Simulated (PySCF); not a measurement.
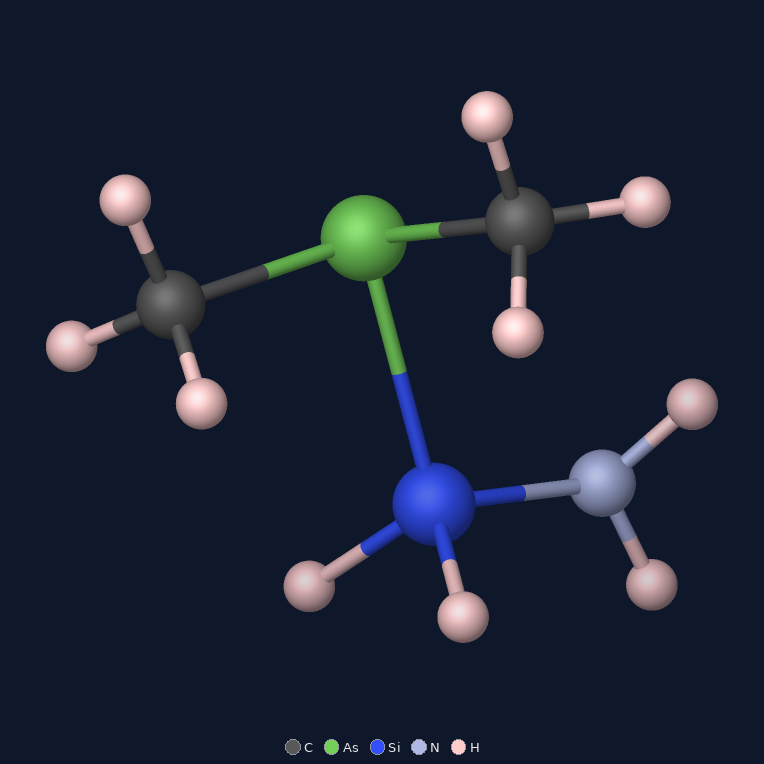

Rendered structure (ball-and-stick style).

The geometry was computed by an optimisation with GFN2-xTB. No frequency run is at hand to confirm it as a minimum.

Question: What is the molecular formula?

Answer: C₂H₁₀AsNSi, 15 atoms: 2 carbon, 10 hydrogen, 1 arsenic, 1 nitrogen and 1 silicon.

Question: Name some functional groups or characteristic bonds that it holds.

Answer: Among them: Si–H bond, Si–N bond.

The parts below concern this one geometry. Atoms keep their numbers from picture to picture.

Shape

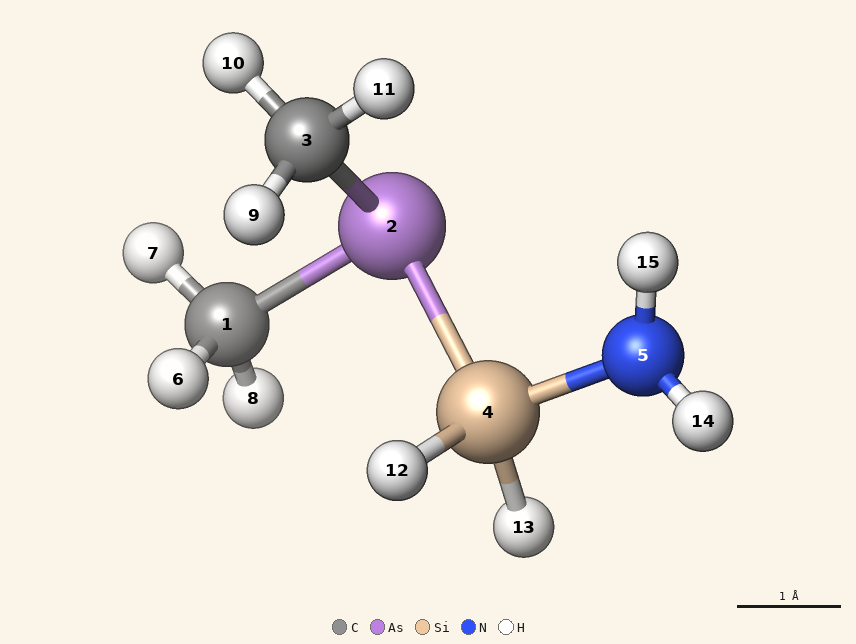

Numbered structure. No frequency run is at hand to confirm it as a minimum.

Question: How are the neighbours of atom 3 arranged?

Answer: C3 has 4 neighbours (As2 at 1.98, H9 at 1.09, H10 at 1.09, H11 at 1.09 Å); the arrangement is tetrahedral.

Question: How are the neighbours of atom 1 arranged?

Answer: C1 has 4 neighbours (As2 at 1.98, H6 at 1.09, H7 at 1.09, H8 at 1.09 Å); the arrangement is tetrahedral.

Question: What is the geometry at Si4?

Answer: Si4 has 4 neighbours (As2 at 2.33, N5 at 1.73, H12 at 1.49, H13 at 1.47 Å); the arrangement is tetrahedral.

Question: Describe the coordination of atom 2.

Answer: As2 has 3 neighbours (C1 at 1.98, C3 at 1.98, Si4 at 2.33 Å); the arrangement is trigonal pyramidal.

Question: What is the dihedral angle C3–As2–Si4–N5?

Answer: 85° in size, that is about perpendicular.

Spin–spin coupling

No frequency run is at hand to confirm it as a minimum. Properties computed with B3LYP/pcJ-1 (pcSseg-1 on As) indirect spin-spin coupling, non-relativistic, gas phase (PySCF 2.14.0). Isotopes: 13C, 1H, 15N, 29Si.

Give the spin–spin coupling constants of these pairs, with the number of bonds between them: Si4/N5, Si4/H13, N5/H15, N5/H14, C3/Si4, Si4/H15, N5/H13, Si4/H7, Si4/H9, Si4/H6, Si4/H10, Si4/H8.

```json
{"pair": "Si4, N5", "bonds apart": "1", "J (Hz)": "8.4"}
{"pair": "Si4, H13", "bonds apart": "1", "J (Hz)": "−215.5"}
{"pair": "N5, H15", "bonds apart": "1", "J (Hz)": "−76.4"}
{"pair": "N5, H14", "bonds apart": "1", "J (Hz)": "−76.2"}
{"pair": "C3, Si4", "bonds apart": "2", "J (Hz)": "2.0"}
{"pair": "Si4, H15", "bonds apart": "2", "J (Hz)": "−1.9"}
{"pair": "N5, H13", "bonds apart": "2", "J (Hz)": "−7.6"}
{"pair": "Si4, H7", "bonds apart": "3", "J (Hz)": "−16.5"}
{"pair": "Si4, H9", "bonds apart": "3", "J (Hz)": "−7.5"}
{"pair": "Si4, H6", "bonds apart": "3", "J (Hz)": "−6.7"}
{"pair": "Si4, H10", "bonds apart": "3", "J (Hz)": "−14.4"}
{"pair": "Si4, H8", "bonds apart": "3", "J (Hz)": "−1.1"}
```

Dipole moment

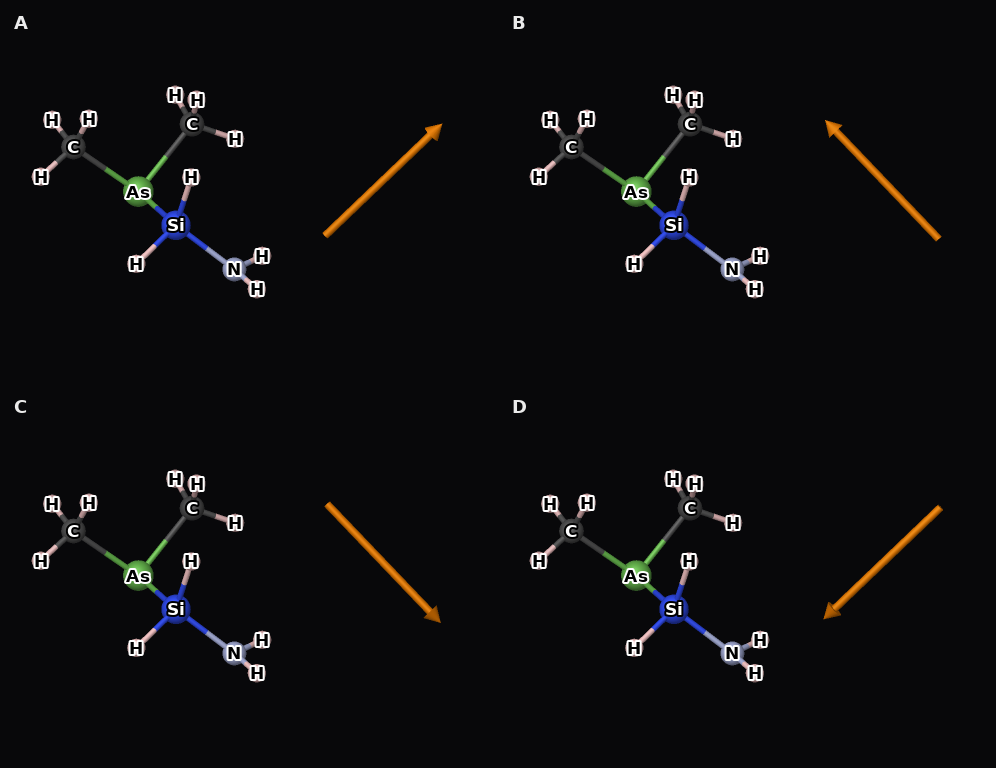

The same molecule four times, each with an arrow. No frequency run is at hand to confirm it as a minimum. Properties computed with B3LYP/pcJ-1 (pcSseg-1 on As), gas phase (PySCF 2.14.0).

Question: Which arrow points along the dipole moment, from the negative to the positive end?

Answer: A. The dipole moment is 1.52 D.

Quadrupole coupling

No frequency run is at hand to confirm it as a minimum. Electric field gradients from the ground-state density, B3LYP/pcJ-1 (pcSseg-1 on As) (PySCF 2.14.0), non-relativistic apart from any core potentials.

Give the largest field-gradient component, the quadrupole coupling constant and the asymmetry for 75As at As2 (Q = 314 mb), 14N at N5 (Q = 20.44 mb), 2H at H6 (Q = 2.86 mb), 2H at H7 (Q = 2.86 mb).

```tsv
atom	V_zz (a.u.)	e²qQ/h (MHz)	η
As2	−2.495	−184.0	0.45
N5	−0.977	−4.69	0.32
H6	0.302	0.203	0.01
H7	0.302	0.203	0.01
```

The geometry is semi-empirical. Around As, Si such bond lengths and angles can be off by a tenth of an ångström or more and by several degrees, and values that hang on the shape move with them.

Cost: the PySCF run behind this (15 atoms in its input) took 3 min on one thread of Arm Neoverse V1, with a peak memory of 1.1 GiB. The host was shared with other jobs.
